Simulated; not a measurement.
# Ir chain started as a dimerised line: one chain at several levels of theory

Aim: how far do the period, the moment and the conductance of the Ir chain started as a dimerised line depend on the functional, the datasets and spin-orbit coupling, and at what cost?

Program: an electronic-structure code. Level of theory: DFT PBE, plane waves, PAW; relaxation of a chain's period, in the first sound run; inputs show where later runs differ. Results are calculated unless marked as measured.

### 1. The starting structure

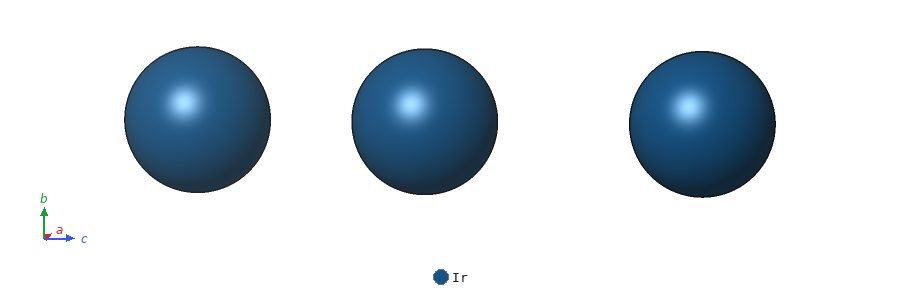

The starting structure, seen from the side, with the c axis across the page (iridium blue). Some periodic images of atoms are drawn too.

The cell holds 2 atoms: 2 Ir. Cell: a = 7.500 Å, b = 7.500 Å, c = 5.358 Å, α = 90.0°, β = 90.0°, γ = 90.0°. Vacuum lies along a and b. The structure's axis is c.

### 2. The relaxed wire, level PBE, cutoff 420 eV

Band widths follow the bond lengths, so the chain is relaxed first. The atoms and the third cell vector are free; the box across stays fixed as vacuum. Moments are seeded so that a magnetic state can form if it lies lower. A Fermi-Dirac smearing is set since the result may be a metal. The pressure printed is a third of the stress's trace over the whole box, vacuum included; only the stress along the axis is relaxed.

File input.yaml:

```yaml
crystal:
  lattice:
    - [7.5, 0.0, 0.0]
    - [0.0, 7.5, 0.0]
    - [0.0, 0.0, 5.358]
  atoms:
    - { symbol: Ir, position: [0.5, 0.5, 0.0], spin: 1.0 }
    - { symbol: Ir, position: [0.5, 0.5, 0.45], spin: 1.0 }
magnetization:
  spin_polarized: true
kpoints:
  mp_grid: { grid: [1, 1, 15] }
scf:
  occupations: { method: fermi_dirac, width: 0.05 }
hamiltonian:
  xc: pbe
relax:
  cell: { fix: [a, b, alpha, beta, gamma] }
  max_steps: 60
```

On the command line:

```bash
$ dft run input.yaml --threads 4 --pin off --max-ram 8192MiB --backend cpu --events-out ev --progress --plain --runs-dir out
```

Numbers of over 12 decimals in the logs are rounded to 6 here.

What it wrote:

```text
Engine: dft, aarch64-unknown-linux-gnu
Pseudopotentials: kind: paw
Pseudopotential: Ir, paw, valence charge 17, recommended cutoff 420 eV (normal), Ir.paw
Functional definition: PBE
  parameter kappa = 0.804
  parameter beta = 0.066725
  exchange = pbe_x(kappa = kappa, mu = beta*pi^2/3)
  correlation = pbe_c(beta = beta)
Crystal: 2 atoms, lattice volume = 301.387 Å³
Basis set: ecut = 420 eV, 5929 PW (Γ), exchange–correlation on 108×108×72 points (8 copies of the dense FFT grid, shifted against one another)
Bands: 22, of which v1, the nominal top of the filled ones, is band 17 counted from 1 (16 counted from 0)
Symmetry: 16 space group operations
Space group: P4/mmm (ITA 123), of the structure as read, at distance tolerance 6.7e-5 Å
Magnetic group: BNS 123.339 (UNI 999), of the structure as read, at distance tolerance 6.7e-5 Å
k-points: 8 of 15
Non-local potential: Ir, projectors of the file, l = 0: 3, l = 1: 2, l = 2: 2, l = 3: 1
PAW form: soft (Blöchl's): semilocal exchange-correlation on the pseudo side does not see the compensation charge
PAW one-centre angular grid: Ir, 590 points (default); XC on 64 Gauss nodes
Initial density: superposition of atomic densities (neutral atoms: chi_scale 0, normalization atom)
Starting moments: Σ|m| = 2 μB on 2 of 2 sites
Initial wavefunctions: pseudopotential atomic-orbital guess
Functional: x = pbe(κ = 0.804, μ = 0.219515), c = pbe(β = 0.066725)
iter 1 solved again at ethr=2.22e-3 eV; its pass at ethr=3.10e-3 eV (dr2=7.54e-1 eV) is discarded
SCF iter   1: F=—  HF=-23860.636940 eV  |F-HF|=—  |Δ(HF+E_count)|=         —  Δρ=1.26e-2 (↑1.26e-2 ↓6.53e-3)  dr2=7.74e-1  dr2_m=1.38e-1  M=2.435 μB ∫|m|=2.439 μB  β_m=0.30  ethr=2.22e-3  ⟨swp⟩=1.0  Hψ=2102  notcnv=0
Mixer restart at iter 1: flushing history
preconditioner: auto → LDOS  [metal: Δε(μ)=0.003 eV  Ē_g=3.603 eV  σ=0.050 eV  W_gap=0.01  n_scr=38 (ndim 8)  ℏωp=9.1 eV  f_vac=0.678  D(μ)=11.56/eV (n_scr^D=88)]
spin=Collinear: LDOS preconditioning applied to the charge; magnetization (m = ρ↑ − ρ↓) channel mixes plain (no charge-response kernel on spin).
SCF iter   2: F=—  HF=-23860.899597 eV  |F-HF|=—  |Δ(HF+E_count)|=   2.63e-1  Δρ=8.57e-3 (↑8.57e-3 ↓4.60e-3)  dr2=1.50e-1  dr2_m=8.48e-2  M=2.579 μB ∫|m|=2.585 μB  β_m=0.44  ethr=2.22e-3  ⟨swp⟩=2.1  Hψ=562  notcnv=0
SCF iter   3: F=—  HF=-23861.371792 eV  |F-HF|=—  |Δ(HF+E_count)|=         —  Δρ=7.15e-3 (↑6.65e-3 ↓7.15e-3)  dr2=1.78e-2  dr2_m=1.28e-1  M=3.388 μB ∫|m|=3.399 μB  β_m=0.44  ethr=4.42e-4  ⟨swp⟩=2.2  Hψ=615  notcnv=0
Mixer restart at iter 3: flushing history
SCF iter   4: F=—  HF=-23861.404604 eV  |F-HF|=—  |Δ(HF+E_count)|=   3.28e-2  Δρ=4.67e-3 (↑4.27e-3 ↓4.67e-3)  dr2=6.69e-3  dr2_m=5.34e-2  M=3.462 μB ∫|m|=3.483 μB  β_m=0.72  ethr=5.23e-5  ⟨swp⟩=2.0  Hψ=661  notcnv=0
SCF iter   5: F=—  HF=-23861.427048 eV  |F-HF|=—  |Δ(HF+E_count)|=   2.24e-2  Δρ=1.73e-3 (↑1.73e-3 ↓1.46e-3)  dr2=1.77e-3  dr2_m=6.17e-3  M=3.734 μB ∫|m|=3.780 μB  β_m=0.86  ethr=1.97e-5  ⟨swp⟩=2.0  Hψ=688  notcnv=0
SCF iter   6: F=—  HF=-23861.431425 eV  |F-HF|=—  |Δ(HF+E_count)|=   4.38e-3  Δρ=1.26e-3 (↑1.26e-3 ↓1.06e-3)  dr2=6.50e-4  dr2_m=3.53e-3  M=3.936 μB ∫|m|=3.989 μB  β_m=0.93  ethr=5.20e-6  ⟨swp⟩=2.0  Hψ=690  notcnv=0
SCF iter   7: F=—  HF=-23861.440978 eV  |F-HF|=—  |Δ(HF+E_count)|=   9.55e-3  Δρ=2.28e-3 (↑2.28e-3 ↓1.85e-3)  dr2=5.11e-3  dr2_m=1.13e-2  M=4.390 μB ∫|m|=4.451 μB  β_m=0.26  ethr=1.91e-6  ⟨swp⟩=2.7  Hψ=787  notcnv=0  recentre
SCF iter   8: F=—  HF=-23861.433562 eV  |F-HF|=—  |Δ(HF+E_count)|=   7.42e-3  Δρ=1.38e-3 (↑1.38e-3 ↓1.09e-3)  dr2=4.68e-4  dr2_m=3.99e-3  M=4.164 μB ∫|m|=4.222 μB  β_m=0.62  ethr=1.91e-6  ⟨swp⟩=2.1  Hψ=665  notcnv=0
SCF iter   9: F=-23861.445194 eV  HF=-23861.445006 eV  |F-HF|=1.88e-4  |Δ(HF+E_count)|=   1.14e-2  Δρ=5.83e-4 (↑3.37e-4 ↓5.83e-4)  dr2=3.96e-4  dr2_m=5.02e-4  M=4.706 μB ∫|m|=4.774 μB  β_m=0.84  ethr=1.38e-6  ⟨swp⟩=3.1  Hψ=845  notcnv=0
SCF iter  10: F=-23861.442066 eV  HF=-23861.442991 eV  |F-HF|=9.25e-4  |Δ(HF+E_count)|=   2.01e-3  Δρ=2.13e-3 (↑2.13e-3 ↓1.85e-3)  dr2=1.27e-3  dr2_m=1.04e-2  M=4.543 μB ∫|m|=4.603 μB  β_m=0.84  ethr=1.16e-6  ⟨swp⟩=3.1  Hψ=795  notcnv=0  recentre
SCF iter  11: F=-23861.445484 eV  HF=-23861.445562 eV  |F-HF|=7.83e-5  |Δ(HF+E_count)|=   2.57e-3  Δρ=7.80e-4 (↑7.80e-4 ↓7.06e-4)  dr2=4.61e-4  dr2_m=1.33e-3  M=4.754 μB ∫|m|=4.828 μB  β_m=0.68  ethr=1.16e-6  ⟨swp⟩=3.0  Hψ=857  notcnv=0
SCF iter  12: F=-23861.445237 eV  HF=-23861.445802 eV  |F-HF|=5.65e-4  |Δ(HF+E_count)|=   2.40e-4  Δρ=1.48e-3 (↑1.48e-3 ↓1.27e-3)  dr2=5.37e-4  dr2_m=4.97e-3  M=4.767 μB ∫|m|=4.846 μB  β_m=0.84  ethr=1.16e-6  ⟨swp⟩=2.0  Hψ=596  notcnv=0  recentre
SCF iter  13: F=-23861.445212 eV  HF=-23861.445480 eV  |F-HF|=2.68e-4  |Δ(HF+E_count)|=   3.22e-4  Δρ=1.08e-3 (↑1.08e-3 ↓9.24e-4)  dr2=2.56e-4  dr2_m=2.67e-3  M=4.694 μB ∫|m|=4.762 μB  β_m=0.74  ethr=1.16e-6  ⟨swp⟩=3.0  Hψ=711  notcnv=0
SCF iter  14: F=-23861.445649 eV  HF=-23861.445651 eV  |F-HF|=1.51e-6  |Δ(HF+E_count)|=   1.71e-4  Δρ=4.42e-5 (↑3.43e-5 ↓4.42e-5)  dr2=2.48e-6  dr2_m=3.56e-6  M=4.738 μB ∫|m|=4.812 μB  β_m=0.66  ethr=7.53e-7  ⟨swp⟩=2.0  Hψ=636  notcnv=0
SCF iter  15: F=-23861.445651 eV  HF=-23861.445652 eV  |F-HF|=4.75e-7  |Δ(HF+E_count)|=   1.29e-6  Δρ=3.59e-5 (↑3.59e-5 ↓3.51e-5)  dr2=9.61e-7  dr2_m=2.98e-6  M=4.740 μB ∫|m|=4.814 μB  β_m=0.64  ethr=7.28e-9  ⟨swp⟩=2.1  Hψ=634  notcnv=0
SCF iter  16: F=-23861.445652 eV  HF=-23861.445652 eV  |F-HF|=1.59e-7  |Δ(HF+E_count)|=   1.22e-7  Δρ=2.25e-5 (↑2.25e-5 ↓2.19e-5)  dr2=3.72e-7  dr2_m=1.18e-6  M=4.740 μB ∫|m|=4.814 μB  β_m=0.82  ethr=2.83e-9  ⟨swp⟩=2.0  Hψ=468  notcnv=0
SCF iter  17: F=-23861.445652 eV  HF=-23861.445652 eV  |F-HF|=1.74e-8  |Δ(HF+E_count)|=   3.87e-8  Δρ=7.07e-6 (↑7.07e-6 ↓6.99e-6)  dr2=3.56e-8  dr2_m=1.18e-7  M=4.740 μB ∫|m|=4.813 μB  β_m=0.91  ethr=1.09e-9  ⟨swp⟩=2.6  Hψ=605  notcnv=0
SCF iter  18: F=-23861.445652 eV  HF=-23861.445652 eV  |F-HF|=4.00e-10  |Δ(HF+E_count)|=   5.63e-9  Δρ=1.20e-6 (↑9.99e-7 ↓1.20e-6)  dr2=1.53e-9  dr2_m=2.53e-9  M=4.739 μB ∫|m|=4.813 μB  β_m=0.96  ethr=1.05e-10  ⟨swp⟩=2.0  Hψ=557  notcnv=0
SCF iter  19: F=-23861.445652 eV  HF=-23861.445652 eV  |F-HF|=3.64e-12  |Δ(HF+E_count)|=  1.78e-10  Δρ=2.92e-7 (↑7.93e-8 ↓2.92e-7)  dr2=1.23e-10  dr2_m=6.23e-11  M=4.739 μB ∫|m|=4.813 μB  ethr=4.49e-12  ⟨swp⟩=1.2  Hψ=1032  notcnv=0
at 2 of the mixer's solves, the last at iteration 10, it left a direction of its history that read negative out of its fit and stepped the other way along it
SCF 1 converged in 19 iterations: F = -23861.445652 eV  dr2 = 1.23e-10
[...]
relax step   4: F+E_penalty+E_count = -23862.71826566 eV  Δ(F+E_penalty+E_count) = -4.019e-1 eV  max|allowed force component| = 4.433e0 eV/Å  Δτ_max = 0.0516 Å  P = +0.616 GPa  Ω = 257.257 Å³  energy of the carried Pulay correction = +2.001e-3 eV  fix = [a, b, alpha, beta, gamma]  reactions: a -0.119, b -0.119 GPa  (9 SCF iters, dr2 threshold 2.00e-7 eV, accepted)
[...]
relax step   5: F+E_penalty+E_count = -23863.00932552 eV  Δ(F+E_penalty+E_count) = -2.911e-1 eV  max|allowed force component| = 1.158e-1 eV/Å  Δτ_max = 0.0785 Å  P = -0.268 GPa  Ω = 258.022 Å³  energy of the carried Pulay correction = +1.964e-3 eV  fix = [a, b, alpha, beta, gamma]  reactions: a -0.122, b -0.122 GPa  (8 SCF iters, dr2 threshold 2.00e-7 eV, accepted)
[...]
relax step   6: F+E_penalty+E_count = -23863.01145982 eV  Δ(F+E_penalty+E_count) = -2.134e-3 eV  max|allowed force component| = 1.423e-2 eV/Å  Δτ_max = 0.0021 Å  P = -0.105 GPa  Ω = 257.091 Å³  energy of the carried Pulay correction = +2.009e-3 eV  fix = [a, b, alpha, beta, gamma]  reactions: a -0.121, b -0.121 GPa  (8 SCF iters, dr2 threshold 2.00e-7 eV, accepted)
[...]
relax step   7: F+E_penalty+E_count = -23863.01150155 eV  Δ(F+E_penalty+E_count) = -4.173e-5 eV  max|allowed force component| = 2.465e-4 eV/Å  Δτ_max = 0.0003 Å  P = -0.081 GPa  Ω = 256.955 Å³  energy of the carried Pulay correction = +2.016e-3 eV  fix = [a, b, alpha, beta, gamma]  reactions: a -0.121, b -0.121 GPa  (6 SCF iters, dr2 threshold 1.35e-8 eV, accepted)
Basis set: ecut = 420 eV, 5039 PW (Γ), exchange–correlation on 108×108×64 points (8 copies of the dense FFT grid, shifted against one another)
Initial wavefunctions: pseudopotential atomic-orbital guess (no wavefunctions were taken with the density)
iter 1 solved again at ethr=1.63e-7 eV; its pass at ethr=3.10e-3 eV (dr2=5.54e-5 eV) is discarded
SCF iter   1: F=—  HF=-23863.008074 eV  |F-HF|=—  |Δ(HF+E_count)|=         —  Δρ=1.32e-4 (↑1.32e-4 ↓1.31e-4)  dr2=2.82e-5  dr2_m=7.65e-7  M=1.520 μB ∫|m|=1.522 μB  β_m=0.65  ethr=1.63e-7  ⟨swp⟩=3.6  Hψ=2728  notcnv=0
preconditioner: auto → LDOS  [metal: Δε(μ)=0.019 eV  Ē_g=4.812 eV  σ=0.050 eV  W_gap=0.10  n_scr=10 (ndim 8)  ℏωp=9.8 eV  f_vac=0.697  D(μ)=4.51/eV (n_scr^D=22)]
spin=Collinear: LDOS preconditioning applied to the charge; magnetization (m = ρ↑ − ρ↓) channel mixes plain (no charge-response kernel on spin).
SCF iter   2: F=—  HF=-23863.007879 eV  |F-HF|=—  |Δ(HF+E_count)|=   1.95e-4  Δρ=4.40e-5 (↑4.40e-5 ↓4.09e-5)  dr2=2.78e-6  dr2_m=3.16e-7  M=1.522 μB ∫|m|=1.524 μB  β_m=0.54  ethr=8.29e-8  ⟨swp⟩=2.4  Hψ=630  notcnv=0
SCF iter   3: F=—  HF=-23863.007881 eV  |F-HF|=—  |Δ(HF+E_count)|=   2.37e-6  Δρ=1.69e-5 (↑1.69e-5 ↓1.62e-5)  dr2=4.30e-7  dr2_m=2.36e-7  M=1.523 μB ∫|m|=1.525 μB  β_m=0.74  ethr=8.17e-9  ⟨swp⟩=2.1  Hψ=397  notcnv=0
SCF iter   4: F=—  HF=-23863.007882 eV  |F-HF|=—  |Δ(HF+E_count)|=   7.03e-7  Δρ=5.46e-6 (↑5.00e-6 ↓5.46e-6)  dr2=2.07e-8  dr2_m=5.70e-8  M=1.524 μB ∫|m|=1.526 μB  β_m=0.87  ethr=1.27e-9  ⟨swp⟩=2.2  Hψ=530  notcnv=0
SCF iter   5: F=—  HF=-23863.007882 eV  |F-HF|=—  |Δ(HF+E_count)|=   6.95e-8  Δρ=1.13e-6 (↑1.07e-6 ↓1.13e-6)  dr2=2.61e-9  dr2_m=2.07e-9  M=1.524 μB ∫|m|=1.526 μB  β_m=0.93  ethr=6.08e-11  ⟨swp⟩=2.0  Hψ=609  notcnv=0
SCF iter   6: F=—  HF=-23863.007882 eV  |F-HF|=—  |Δ(HF+E_count)|=   2.76e-9  Δρ=2.62e-7 (↑2.34e-7 ↓2.62e-7)  dr2=5.14e-10  dr2_m=5.75e-11  M=1.525 μB ∫|m|=1.526 μB  β_m=0.88  ethr=7.67e-12  ⟨swp⟩=2.3  Hψ=616  notcnv=0
SCF iter   7: F=—  HF=-23863.007882 eV  |F-HF|=—  |Δ(HF+E_count)|=   2.53e-8  Δρ=1.47e-7 (↑1.47e-7 ↓1.27e-7)  dr2=3.03e-10  dr2_m=9.89e-12  M=1.525 μB ∫|m|=1.526 μB  β_m=0.65  ethr=1.51e-12  ⟨swp⟩=2.3  Hψ=617  notcnv=0
SCF iter   8: F=—  HF=-23863.007882 eV  |F-HF|=—  |Δ(HF+E_count)|=  1.46e-11  Δρ=7.40e-8 (↑7.40e-8 ↓5.16e-8)  dr2=3.64e-11  dr2_m=4.33e-12  M=1.525 μB ∫|m|=1.526 μB  β_m=0.52  ethr=1.00e-12  ⟨swp⟩=2.1  Hψ=449  notcnv=0
SCF iter   9: F=—  HF=-23863.007882 eV  |F-HF|=—  |Δ(HF+E_count)|=  3.27e-11  Δρ=2.29e-8 (↑1.92e-8 ↓2.29e-8)  dr2=2.01e-12  dr2_m=4.62e-13  M=1.525 μB ∫|m|=1.526 μB  β_m=0.76  ethr=1.00e-12  ⟨swp⟩=1.0  Hψ=352  notcnv=0
SCF iter  10: F=-23863.007882 eV  HF=-23863.007882 eV  |F-HF|=0.00e0  |Δ(HF+E_count)|=  3.64e-12  Δρ=2.68e-8 (↑1.04e-8 ↓2.68e-8)  dr2=1.06e-12  dr2_m=6.04e-13  M=1.525 μB ∫|m|=1.526 μB  ethr=1.00e-12  ⟨swp⟩=4.0  Hψ=1395  notcnv=0
SCF 8 converged in 10 iterations: F = -23863.007882 eV  dr2 = 1.06e-12
relax step   8: F+E_penalty+E_count = -23863.00788218 eV  Δ(F+E_penalty+E_count) = +3.619e-3 eV  max|allowed force component| = 2.556e-4 eV/Å  Δτ_max = 0.0000 Å  P = -0.082 GPa  Ω = 256.955 Å³  fix = [a, b, alpha, beta, gamma]  reactions: a -0.121, b -0.121 GPa  stress off target by 3.12e-3 GPa on what of the cell is left free  SCF on the basis re-selected at this cell (its energy is not comparable with the rows above)  (10 SCF iters)
basis re-selected at this cell: Δ(F+E_penalty+E_count) = +3.619e-3 eV, ΔP = -0.000 GPa vs the last step (what re-selecting the basis moved, of the pressure what is left beyond the Pulay correction that the steps carried, after the strain that the cell walked since its last selection, with what the two solves' SCF thresholds leave and, on support functions, any second-order correction that the steps lacked; it is no measure of the basis error at this ecutwfc). The dense FFT grid was sized anew with the basis: this SCF ran on 54×54×32 points, the steps before it on 54×54×36, so part of this shift can come from that change (see relax.cell in the input reference). [rest of the remark cut]
SCF converged after 10 iterations
Magnetization: 1.5246 μB (17.7623 up, 16.2377 down)
Absolute magnetization: 1.5265 μB (∫|ρ↑−ρ↓|, with the PAW one-centre terms)
Spin contamination: 0.0030 ħ² per cell (⟨S²⟩ above its minimum at these occupations)
Per-site moments (μB) at R_I (Å): [(0.532040, 0.942163), (0.532040, 0.942163)]
Free energy (F): -23863.007882 eV
Harris-Foulkes:  -23863.007882 eV  (|F-HF|=0.00e0)
Internal energy: -23862.971382 eV  (E = F + TS)
E sigma→0 (E₀):  -23862.989632 eV
Entropy (-TS):   -0.036501 eV (-18.250 meV/atom)
Fermi energy:    -2.315773 eV
--- Per-component energies (eV) ---
  E_band       = -1064.135650
  E_kinetic    = 1239.261093
  E_local      = -9426.060539  (includes V_loc(G=0)·N_el)
  E_nonlocal   = 153.447897
  E_hartree    = 4012.194320
  E_xc         = -527.216088
  E_vxc        = -587.893647  (∫ρ·V_xc dr)
  E_paw        = -18449.126294  (= ΣΔE_a)
  E_vpaw       = -467.279167  (= ΣTr[D̂ρ^β])
  E_aug_tail   = 0.000135  (compensation charges beyond the density's cutoff)
  E_ewald      = -865.471905
  E_smearing   = -0.036501  (= −TS)
  E_closure    = 0.000000  (closes the sum)
  Σ components = -23863.007882   (vs F -23863.007882, Δ=0.00e0)
--- Forces (eV/Å), atoms counted from 1 ---
  atom   1  Ir     0.00000000     0.00000000    -0.00025560
  atom   2  Ir    -0.00000000     0.00000000     0.00025560
  max |Σ_I F_I| component: 2.52e-29 eV/Å
--- Stress (GPa, compression-positive) ---
       -0.120751       0.000000       0.000000
        0.000000      -0.120751       0.000000
        0.000000       0.000000      -0.003121
  P = ⅓ Tr σ = -0.0815 GPa (-0.815 kbar)
--- Relaxed structure (7 steps of the walk, 7 accepted, 1 SCFs on fresh bases) ---
  F+E_penalty+E_count = -23863.00788218 eV   max|allowed force component| = 2.556e-4 eV/Å   (the final SCF, on the basis selected at the relaxed cell)
  cell:  # Å, volume = 256.9545 Å³
    - [7.5, 0.0, 0.0]
    - [0.0, 7.5, 0.0]
    - [0.0, 0.0, 4.568081]
  atoms:
    - { symbol: Ir, position: [0.5, 0.5, -0.024999] }
    - { symbol: Ir, position: [0.5, 0.5, 0.474999] }
```

Run time: 17 s. Hardware: 4 threads of Arm Neoverse V2, shared host; peak memory 0.57 GiB; 63 s of CPU time.

Step by step:

| step | energy less that of the first step (eV) | largest force component (eV/Å) | pressure (GPa) | volume (Å³) |
| --- | --- | --- | --- | --- |
| 1 | 0.0000 | 1.2280 | -1.69 | 301.39 |
| 2 | -0.5062 | 1.3997 | -1.57 | 286.52 |
| 3 | -0.8707 | 3.8187 | -0.70 | 271.94 |
| 4 | -1.2726 | 4.4328 | 0.62 | 257.26 |
| 5 | -1.5637 | 0.1158 | -0.27 | 258.02 |
| 6 | -1.5658 | 0.0142 | -0.11 | 257.09 |
| 7 | -1.5659 | 0.0002 | -0.08 | 256.95 |
| 8* | -1.5622 | 0.0003 | -0.08 | 256.95 |

Relaxation steps marked * repeat the geometry before them on a plane-wave basis chosen anew for their cell, so energy and pressure can jump there.

The run keeps the 16 symmetry operations that it works with, so distortions that break them were not tested.

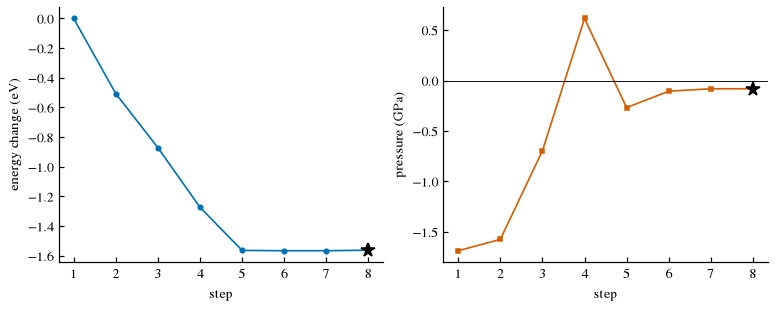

Energy and pressure along the relaxation. Stars mark steps on a basis chosen anew.

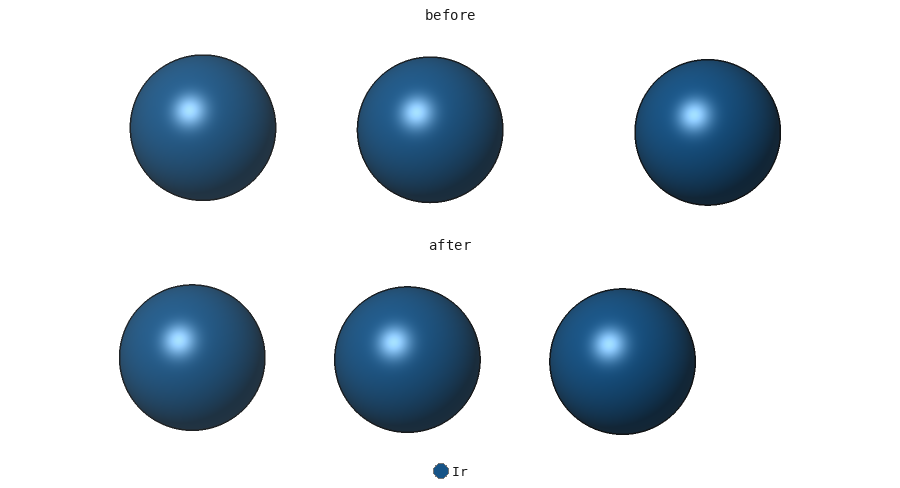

The structure before and after the relaxation, drawn at the same scale.

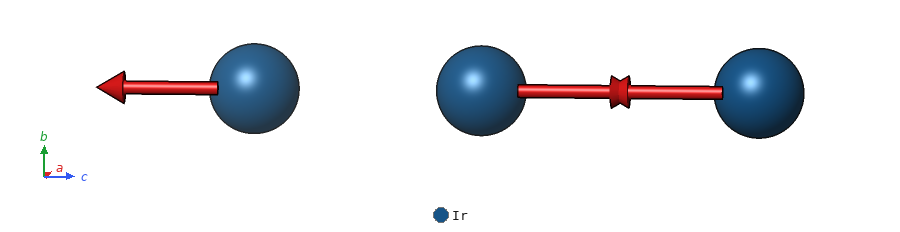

Displacements in the relaxation, exaggerated, measured against the changing cell; the longest in the cell stands for 0.11 Å. Some periodic images of atoms are drawn too.

| cell as run | before | after | change |
| --- | --- | --- | --- |
| c (Å) | 5.358 | 4.568 | -14.7 % |

The atoms that moved most (Å, along periodic axes as changes of fractional coordinates times the final cell, across vacuum about the mean position):

| atom | dx | dy | dz | length |
| --- | --- | --- | --- | --- |
| Ir1 | 0.000 | 0.000 | -0.114 | 0.114 |
| Ir2 | 0.000 | 0.000 | 0.114 | 0.114 |

The relaxed structure:

```xyz
2
Lattice="7.5000 0.0000 0.0000 0.0000 7.5000 0.0000 0.0000 0.0000 4.5681" Properties=species:S:1:pos:R:3
Ir    3.7500    3.7500   -0.1142
Ir    3.7500    3.7500    2.1698
```

Numbers from this step:

| Item | Value |
| --- | --- |
| energy at zero smearing | -23862.9896 eV |
| total moment | 1.525 μB |
| absolute moment | 1.526 μB |
| cell length along the wire | 4.568 Å |

Site moment by atom:

| atom | site moment (μB) |
| --- | --- |
| Ir1 | 0.532 |
| Ir2 | 0.532 |

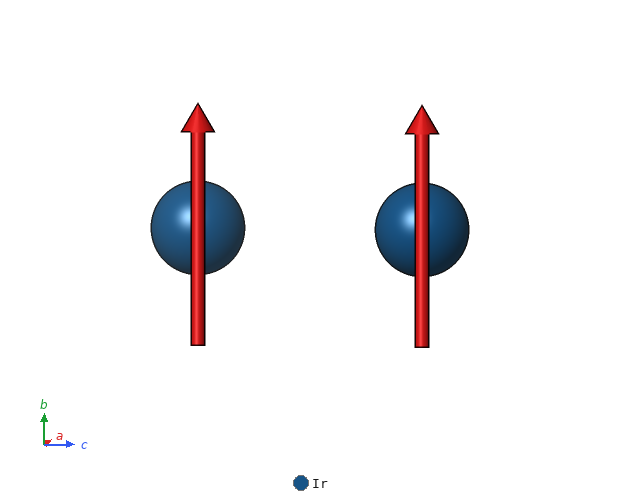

Site moment as arrows, the longest 0.532 μB. Up and down stand for the sign. Arrows give size and sign along the axis of quantisation, drawn up and down the page.

The cell's length comes to 4.568 Å with an absolute moment of 1.53 μB a cell. The two atoms stand evenly on a line, so the true period is half of it. That is -15 % against the start, more than a small adjustment.

(Part 1 of 4 ends here.)

[Logs are printed without paths, hosts, clocks, repeated set-up lines and the standing remarks that a program may print on its own settings, such as how far it seeks lower states.]

[Hosts, paths, dates, database ids (printed as entryN), source tags and the programs' standing remarks are cut or masked in the printed files.]
